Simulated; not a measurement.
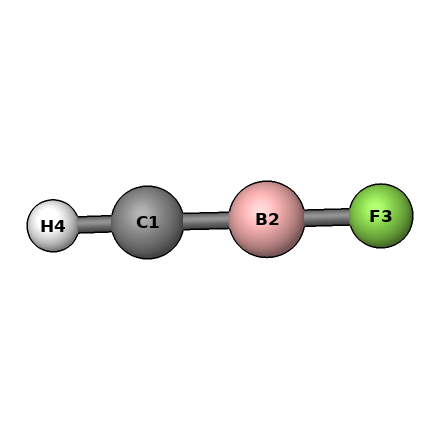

The questions are on Mulliken charges. The species is neutral and a spin doublet. The computed structure is the end point of a PBE0-D4/def2-TZVP optimisation. No frequency run is at hand to confirm it as a minimum. Level of theory: UKS PBE0-D4/def2-TZVP.

**Which atom carries the highest charge (most positive or least negative)?**

H4 (0.20 e).

**And the lowest?**

F3 (−0.20 e).

Give the Mulliken charges atom by atom.

```csv
atom,value (e)
C1,−0.02
B2,0.02
F3,−0.20
H4,0.20
```

Mulliken values depend strongly on the basis set and can even reverse the polarity of a bond.

Run time: the PBE0-D4/def2-TZVP run behind this (4 atoms in its input) took 44 s (wall time) on 2 threads of Intel Xeon Platinum 8488C. The host was shared, and the program was a development build.
